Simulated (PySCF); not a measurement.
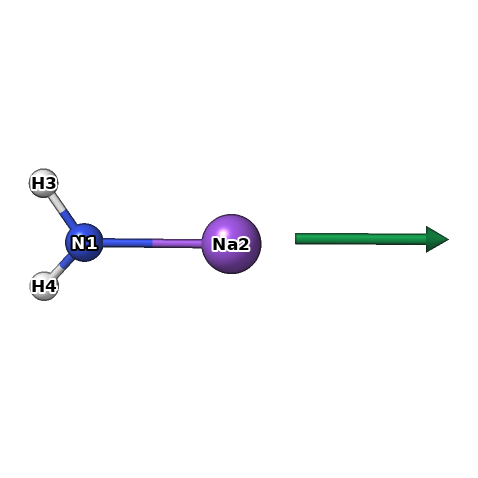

The arrow beside the molecule shows the direction of the dipole moment, from the negative to the positive end (its length means nothing). Computed geometry: PBE0-D3(BJ)/def2-SVP optimisation. No frequency run is at hand to confirm it as a minimum. Properties computed with B3LYP/cc-pVTZ, gas phase (PySCF 2.14.0).

Estimate the dipole moment.

6.03 D; it points from the side of H3, H4 to the side of Na2 (the outermost atoms at the two ends).

Timing: the B3LYP/cc-pVTZ indirect spin-spin coupling run behind this (4 atoms in its input) took 1.9 s of wall time on one thread of Arm Neoverse V2, with a peak memory of 0.36 GiB. The host was shared with other jobs.
